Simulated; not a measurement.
**Run report: Sg, atomic calculation**

- system: the neutral seaborgium atom in the configuration [Rn] 5f14 6d4 7s2 (high spin).
- method: scalar-relativistic Kohn-Sham, BLYP, spin-polarised, spherical densities, finite nucleus (the in-house radial solver)

The program's output:
```
1s      1   1.0000       -6089.80920212
2s      1   1.0000       -1207.10314691
2p      1   3.0000        -940.95346107
3s      1   1.0000        -318.18243841
3p      1   3.0000        -246.51514730
3d      1   5.0000        -197.70293674
4s      1   1.0000         -87.74258772
4p      1   3.0000         -64.48876742
4d      1   5.0000         -45.88955227
4f      1   7.0000         -27.82892807
5s      1   1.0000         -21.25464161
5p      1   3.0000         -13.65078157
5d      1   5.0000          -7.07997044
5f      1   7.0000          -1.07509592
6s      1   1.0000          -3.31979665
6p      1   3.0000          -1.48689405
6d      1   4.0000          -0.15055638
7s      1   1.0000          -0.26361960
1s      2   1.0000       -6089.80928798
2s      2   1.0000       -1207.10039918
2p      2   3.0000        -940.95097635
3s      2   1.0000        -318.18165435
3p      2   3.0000        -246.51433791
3d      2   5.0000        -197.70120100
4s      2   1.0000         -87.74043348
4p      2   3.0000         -64.48682687
4d      2   5.0000         -45.88722423
4f      2   7.0000         -27.82675127
5s      2   1.0000         -21.24931314
5p      2   3.0000         -13.64621527
5d      2   5.0000          -7.07551534
5f      2   7.0000          -1.06188224
6s      2   1.0000          -3.29410682
6p      2   3.0000          -1.43711471
6d      2   0.0000          -0.08983305
7s      2   1.0000          -0.21430082
Etot -40455.96807426293
Ekin 51252.79814129844
Encl -105768.35542708208
Eh 14675.280399911519
Exc -615.6911883908098
err 8.088059317991964e-09
it 15
```

Slater integrals of the outer shells (hartree):

```
 integral   value
F0(6d,6d)  0.3916
F2(6d,6d)  0.2000
F4(6d,6d)  0.1305
F0(6d,7s)  0.3358
G2(6d,7s)  0.1326
F0(6d,5f)  0.5058
F2(6d,5f)  0.1365
F4(6d,5f)  0.0662
G1(6d,5f)  0.0549
G3(6d,5f)  0.0449
G5(6d,5f)  0.0349
F0(6d,6p)  0.4740
F2(6d,6p)  0.2133
G1(6d,6p)  0.2276
G3(6d,6p)  0.1416
F0(7s,7s)  0.3054
F0(7s,5f)  0.3920
G3(7s,5f)  0.0166
F0(7s,6p)  0.3760
G1(7s,6p)  0.0405
```

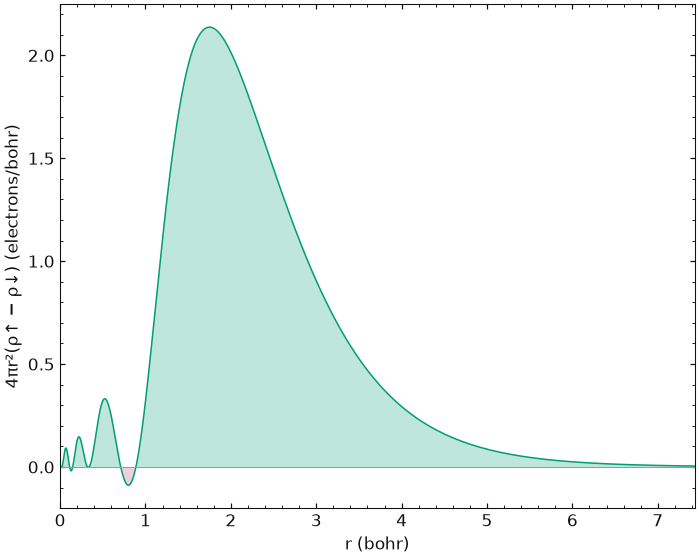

**Figure 1.** The radial spin density. The curve integrates to 4 unpaired electrons, held by 6d (+4). Its largest value, 2.14 electrons/bohr, lies near r = 1.8 bohr. Regions of the opposite sign hold 0.011 electrons in all, from the polarisation of filled shells.

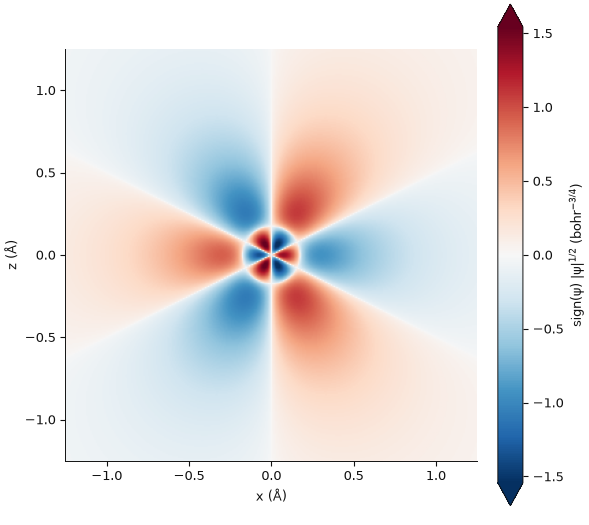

**Figure 2.** The 5f(xz²) orbital of up spin. In the xz plane through the nucleus, the colour gives the signed square root of ψ. (1 bohr = 0.529 Å.) The radial function comes from the spherical calculation and is multiplied by a real spherical harmonic; the overall sign is chosen so that the largest lobe of P(r) is positive; at the scalar-relativistic level it is the large component. It has the nodal plane yz and two cones about z and 1 radial node, at r = 0.332 bohr. The outermost maximum of P² lies at 0.704 bohr, ⟨r⟩ = 0.866 bohr, 90 % of the charge lies within 1.34 bohr, and the eigenvalue is −29.3 eV, with 7 electrons in the shell for this spin.

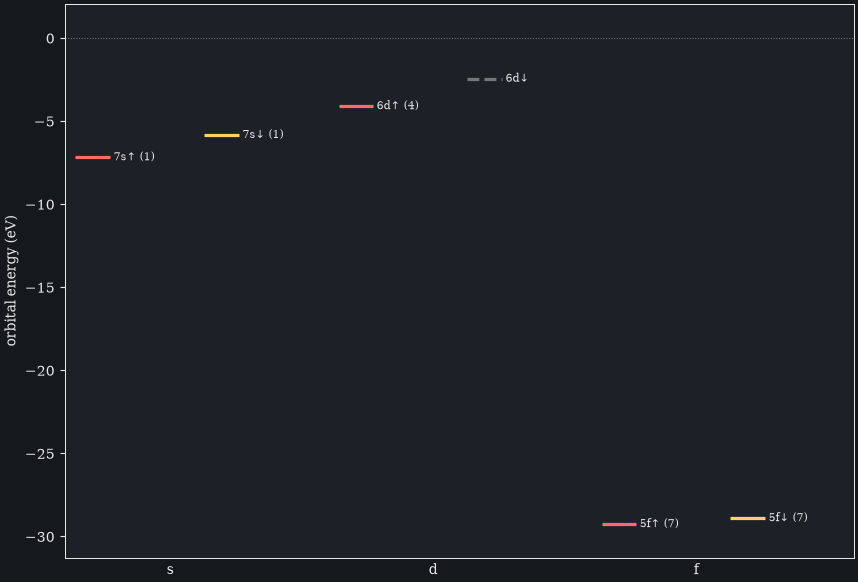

**Figure 3.** The outer levels are drawn by angular momentum (occupations in brackets, up spins at the left of each column and down spins at the right, empty levels dashed). The highest occupied level is 6d up at −4.10 eV. The highest 3 occupied levels, from the top down, are 6d up (−4.10 eV), 7s down (−5.83 eV), 7s up (−7.17 eV). The lowest empty level drawn is 6d down at −2.44 eV. The largest exchange splitting (down less up) among the shells drawn in both spins is that of 6d, 1.65 eV.

The input:
```
Z 106
configuration [Rn] 5f14 6d4 7s2
relativity scalar-relativistic
functional b88,lyp
spin polarised
nucleus finite rms 5.9666 fm
c 137.035999084
```

Energies in input and log are in hartree, lengths in bohr (the nuclear radius in fm).

Key numbers:

```
                       quantity                      value
                        outcome                  converged
                   total energy        −40455.9681 hartree
                 kinetic energy         51252.7981 hartree
        electron–nucleus energy       −105768.3554 hartree
                 Hartree energy         14675.2804 hartree
    exchange–correlation energy        −615.691188 hartree
radius at density 0.001 e/bohr³                  4.80 bohr
                 SCF iterations                         15
                       hardware  1 CPU thread, shared host
                      wall time                      5.1 s
```
